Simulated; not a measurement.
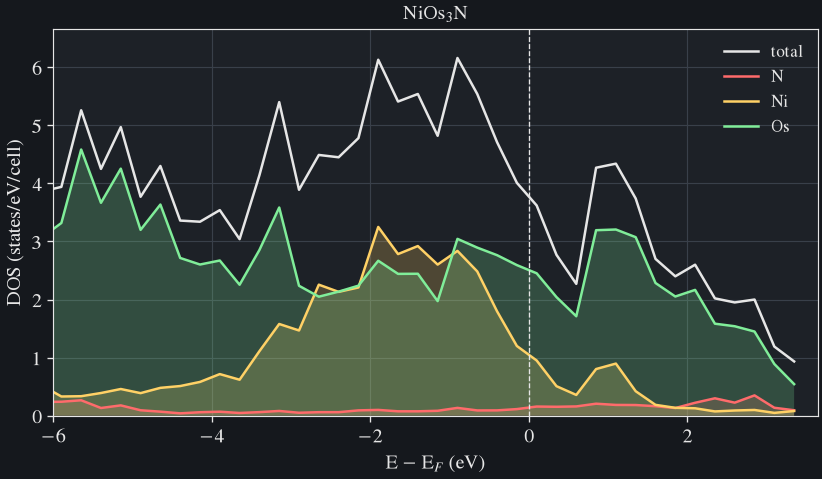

Density of states. Energies are counted from the Fermi level. The partial curves are projected on Löwdin-orthogonalised atomic shells.

Calculation on NiOs₃N, space group Pm-3m, 5 atoms in the cell, a structure borrowed from another compound.

DFT with r2SCAN, PAW plane waves, spin-orbit coupling, Ueff = 2.29 eV on Os d, 6×6×6 k mesh, 500 eV cutoff, Methfessel-Paxton smearing of 0.012 eV.

> Metal or insulator, and how many states lie at the Fermi level?

It is a metal. The density of states at the Fermi level is about 3.8 per eV and cell (mean within 0.25 eV), or 0.76 per atom.

> Which states dominate at the Fermi level?

By projected weight, the states within 0.3 eV of the Fermi level are Os (70 %) and Ni (30 %).

The run is magnetic, with a net spin moment of 2.1 μB a cell, so time reversal doesn't pair the spinor levels. The structure was built from a prototype or by substitution, so it need not be a known phase. The cell is at 27 GPa in this functional.

The run behind this (5 atoms in its input) needed 2.5 min (wall time) on 2 threads (processor not recorded). The program was a development build.
